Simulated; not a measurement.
## Ir: geometry relaxation (part 1 of 2)

The run: geometry relaxation of Ir (P6₃/mmc, 2 atoms in the cell). Method and program: DFT, PBEsol, PAW with the program's default frozen-core files, scalar-relativistic, no spin polarisation.

The structure was built on a prototype by a generator; it need not be a known phase. It belongs to a series of runs on one base structure; here: bulk cell relaxed. Figures and captions count atoms from 1; the log counts them from 0 in places.

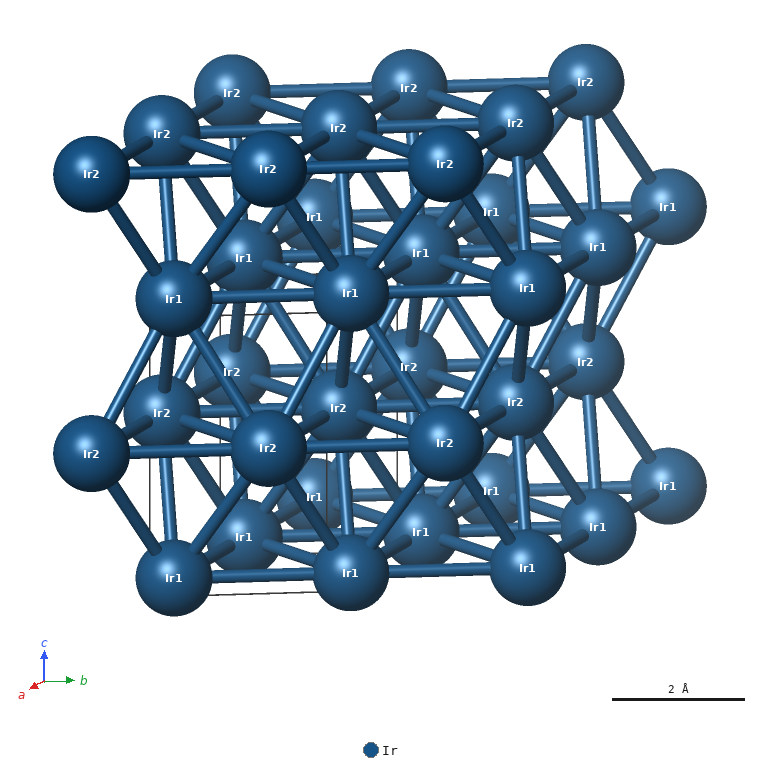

**Figure 1.** The structure as given in the input (ball-and-stick view of the cell of the calculation, repeated 3 × 3 × 2, seen slightly off an axis; atoms are numbered from 1 in the order of the input). An atom can appear more than once, as a periodic image. Near neighbours in the periodic cell (some may lie outside the picture): Ir has 12 Ir at 2.70 to 2.72 Å.

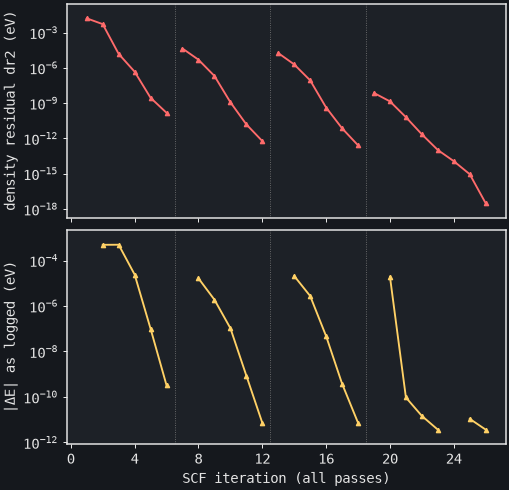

**Figure 2.** Convergence of the self-consistent field: density residual dr2 and size of the energy change against the SCF iteration. The dotted lines part the SCF passes of the relaxation: geometry steps, rejected trials and re-solves on a re-selected basis. The passes take 6, 6, 6 and 8 iterations.

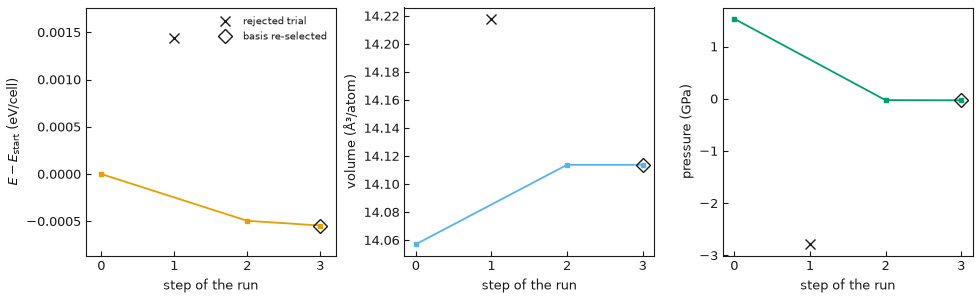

**Figure 3.** Progress of the relaxation, step by step (the first geometry is step 0 here and step 1 in the log). Over 2 geometry steps the energy falls by 0.5 meV per cell of the calculation. All forces vanish by symmetry, so only the cell relaxes. Pressure: 1.53 GPa at the start and −0.03 GPa at the end. The line search rejected the trial step at point 1 (counted from 0) and went back. The atoms keep their places relative to the cell (all moves are under 0.005 Å). Cell: a = b 2.716 → 2.719 Å (+0.1 %), c 4.400 → 4.408 Å (+0.2 %). Volume +0.4 %. Among the contacts that change: Ir1–Ir2 2.702 → 2.706 Å. The space group stays P6_3/mmc (No. 194). A last SCF at the same geometry on a re-selected plane-wave basis shifts the energy by next to nothing (0.0 meV per cell of the calculation). (Atoms are counted from 1 in the order of the input.)

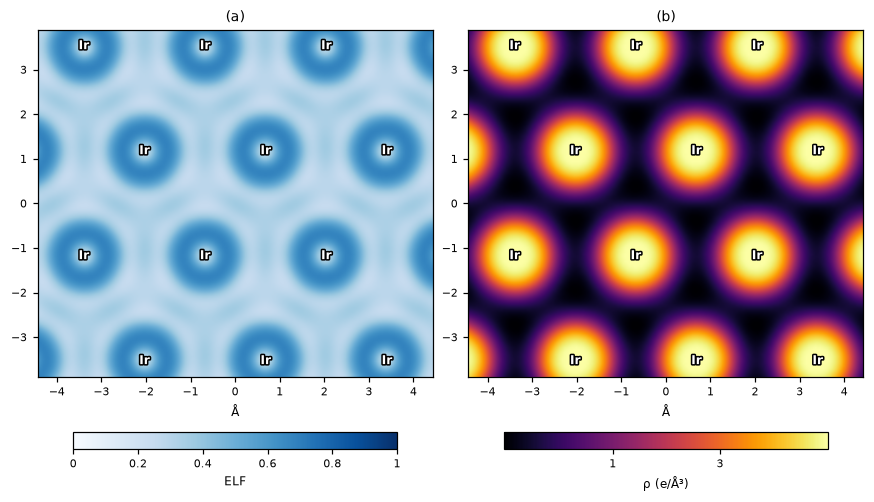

**Figure 4.** (a) electron localisation function; (b) valence pseudo-density on the (001) plane of the conventional cell. The section cuts through Ir sites. Away from the nuclei the density in this plane falls to 0.33 e/Å³ at its lowest. The strong features right at Ir lie inside the PAW spheres (semicore, d or f shells) and say nothing about bonding. In a PAW calculation such maps are meaningful between the atoms, not at the nuclei.

The input and output of the run follow.

The input
```yaml
crystal:
  lattice:
    - [2.7161828208, 0.0, 0.0]
    - [-1.3580914104, 2.3522833242, 0.0]
    - [0.0, 0.0, 4.4002161698]
  atoms:
    - { symbol: Ir, position: [0.3333333333, 0.6666666667, 0.25] }
    - { symbol: Ir, position: [0.6666666667, 0.3333333333, 0.75] }
kpoints:
  mp_grid: { grid: [18, 18, 10] }
scf:
  occupations: { method: fermi_dirac, width: 0.05 }
hamiltonian:
  xc: pbesol
  pseudopotentials: { kind: paw }
output:
  forces: true
  stress: true
  write_density: true
  write_potential: true
  elf: true
  volumetric_format: npy
relax:
  f_tol: 0.005
  max_steps: 40
  cell: {}
```

Launched with:
```bash
dft run input.yaml --threads 2 --pin off --max-ram 4096MiB --backend cpu --events-out ev --progress --plain --runs-dir out
```

The program's output
```
Engine: dft, aarch64-unknown-linux-gnu
Pseudopotentials: kind: paw
Pseudopotential: Ir, paw, valence charge 17, recommended cutoff 420 eV (normal), Ir.paw
Functional definition: PBEsol
  exchange = pbesol_x
  correlation = pbesol_c
Crystal: 2 atoms, lattice volume = 28.114 Å³
Basis set: ecut = 420 eV, 549 PW (Γ), exchange–correlation on 40×40×60 points (8 copies of the dense FFT grid, shifted against one another)
Bands: 21, of which v1, the nominal top of the filled ones, is band 17 counted from 1 (16 counted from 0)
Symmetry: 24 space group operations
Space group: P63/mmc (ITA 194), of the structure as read, at distance tolerance 3.0e-5 Å
k-points: 222 of 3240
Non-local potential: Ir, projectors of the file, l = 0: 3, l = 1: 2, l = 2: 2, l = 3: 1
PAW form: soft (Blöchl's): semilocal exchange-correlation on the pseudo side does not see the compensation charge
PAW frozen core: Ir, regenerated for the run's functional, and the local potential with it (the file was generated under x = pbe(κ = 0.804, μ = 0.2195149727645171), c = pbe(β = 0.06672455060314922))
PAW one-centre angular grid: Ir, 590 points (default); XC on 64 Gauss nodes
Initial density: superposition of atomic densities (neutral atoms: chi_scale 0, normalization atom), corrected by the library's trained network
Initial wavefunctions: pseudopotential atomic-orbital guess
Functional: x = pbesol(κ = 0.804, μ = 0.12345679012345678), c = pbesol(β = 0.046)
SCF iter   1: F=—  HF=-23597.924312 eV  |F-HF|=—  |Δ(HF+E_count)|=         —  Δρ=1.05e-2  dr2=1.61e-2  ethr=1.77e-3  ⟨swp⟩=5.1  Hψ=18279  notcnv=0
preconditioner: auto → none  [metal: Δε(μ)=0.020 eV  Ē_g=8.151 eV  σ=0.050 eV  W_gap=0.10  n_scr=8 (ndim 8)  ℏωp=29.7 eV  f_vac=0.000  D(μ)=2.02/eV (n_scr^D=22)  sad-step TF]
SCF iter   2: F=—  HF=-23597.923821 eV  |F-HF|=—  |Δ(HF+E_count)|=   4.92e-4  Δρ=5.99e-3  dr2=5.19e-3  ethr=4.74e-5  ⟨swp⟩=1.5  Hψ=7184  notcnv=0
SCF iter   3: F=—  HF=-23597.923325 eV  |F-HF|=—  |Δ(HF+E_count)|=   4.96e-4  Δρ=3.26e-4  dr2=1.53e-5  ethr=1.53e-5  ⟨swp⟩=2.0  Hψ=6540  notcnv=0
SCF iter   4: F=—  HF=-23597.923349 eV  |F-HF|=—  |Δ(HF+E_count)|=   2.43e-5  Δρ=4.68e-5  dr2=4.70e-7  ethr=4.51e-8  ⟨swp⟩=2.0  Hψ=6729  notcnv=0
iter 5 did not close the SCF: its close was put off for the readings that it lacked (scf_convergence_deferred on its scf_iter line)
SCF iter   5: F=-23597.923349 eV  HF=-23597.923349 eV  |F-HF|=7.60e-10  |Δ(HF+E_count)|=   9.94e-8  Δρ=5.91e-6  dr2=2.84e-9  ethr=1.38e-9  ⟨swp⟩=2.2  Hψ=7180  notcnv=0
SCF iter   6: F=-23597.923349 eV  HF=-23597.923349 eV  |F-HF|=7.64e-11  |Δ(HF+E_count)|=  3.24e-10  Δρ=1.07e-6  dr2=1.51e-10  ethr=8.35e-12  ⟨swp⟩=4.2  Hψ=25182  notcnv=0
SCF 1 converged in 6 iterations: F = -23597.923349 eV  dr2 = 1.51e-10
  greatest PAW one-centre occupation: 1.000 electrons in one spin orbital (limit 2), on the Ir atom at site 1 (counted from 0), in its partial waves of l = 0
relax step   1: F+E_penalty+E_count = -23597.92334889 eV  Δ(F+E_penalty+E_count) = +0.000e0 eV  max|allowed force component| = 1.388e-16 eV/Å  Δτ_max = 0.0000 Å  P = +1.532 GPa  Ω = 28.114 Å³  (6 SCF iters, dr2 threshold 1.00e-7 eV, accepted)
Crystal: 2 atoms, lattice volume = 28.436 Å³
Initial density: handed on by an earlier stage of this run
Initial wavefunctions: those handed on with the density
iter 1 solved again at ethr=8.44e-8 eV; its pass at ethr=3.10e-3 eV (dr2=2.87e-5 eV) is discarded
SCF iter   1: F=—  HF=-23597.921886 eV  |F-HF|=—  |Δ(HF+E_count)|=         —  Δρ=5.26e-4  dr2=4.38e-5  ethr=8.44e-8  ⟨swp⟩=3.0  Hψ=26948  notcnv=0
preconditioner: auto → none  [metal: Δε(μ)=0.005 eV  Ē_g=8.026 eV  σ=0.050 eV  W_gap=0.03  n_scr=8 (ndim 8)  ℏωp=29.5 eV  f_vac=0.000  D(μ)=2.08/eV (n_scr^D=22)]
SCF iter   2: F=—  HF=-23597.921902 eV  |F-HF|=—  |Δ(HF+E_count)|=   1.65e-5  Δρ=2.29e-4  dr2=4.92e-6  ethr=8.44e-8  ⟨swp⟩=2.0  Hψ=6617  notcnv=0
SCF iter   3: F=—  HF=-23597.921904 eV  |F-HF|=—  |Δ(HF+E_count)|=   1.90e-6  Δρ=4.32e-5  dr2=2.05e-7  ethr=1.45e-8  ⟨swp⟩=1.0  Hψ=4715  notcnv=0
iter 4 did not close the SCF: its close was put off for the readings that it lacked (scf_convergence_deferred on its scf_iter line)
SCF iter   4: F=-23597.921905 eV  HF=-23597.921905 eV  |F-HF|=7.57e-10  |Δ(HF+E_count)|=   1.06e-7  Δρ=3.79e-6  dr2=1.20e-9  ethr=6.03e-10  ⟨swp⟩=2.2  Hψ=6811  notcnv=0
iter 5 did not close the SCF: its close was put off for the readings that it lacked (scf_convergence_deferred on its scf_iter line)
SCF iter   5: F=-23597.921905 eV  HF=-23597.921905 eV  |F-HF|=3.64e-12  |Δ(HF+E_count)|=  8.69e-10  Δρ=4.66e-7  dr2=1.57e-11  ethr=3.53e-12  ⟨swp⟩=2.5  Hψ=8039  notcnv=0
SCF iter   6: F=-23597.921905 eV  HF=-23597.921905 eV  |F-HF|=3.64e-12  |Δ(HF+E_count)|=  7.28e-12  Δρ=6.34e-8  dr2=6.01e-13  ethr=1.00e-12  ⟨swp⟩=3.9  Hψ=18810  notcnv=0
SCF 2 converged in 6 iterations: F = -23597.921905 eV  dr2 = 6.01e-13
relax step   2: F+E_penalty+E_count = -23597.92190450 eV  Δ(F+E_penalty+E_count) = +1.444e-3 eV  max|allowed force component| = 8.789e-17 eV/Å  Δτ_max = 0.0000 Å  P = -2.788 GPa  Ω = 28.436 Å³  energy of the carried Pulay correction = -1.392e-4 eV  (6 SCF iters, dr2 threshold 2.00e-7 eV, rejected (line search))
Crystal: 2 atoms, lattice volume = 28.227 Å³
iter 1 solved again at ethr=3.92e-8 eV; its pass at ethr=3.10e-3 eV (dr2=1.33e-5 eV) is discarded
```

Time and hardware: the run behind this (2 atoms in its input) took 9.5 s of wall time on 2 threads of Arm Neoverse V2, with a peak memory of 0.4 GiB. The host was shared with other jobs. The program was a development build.
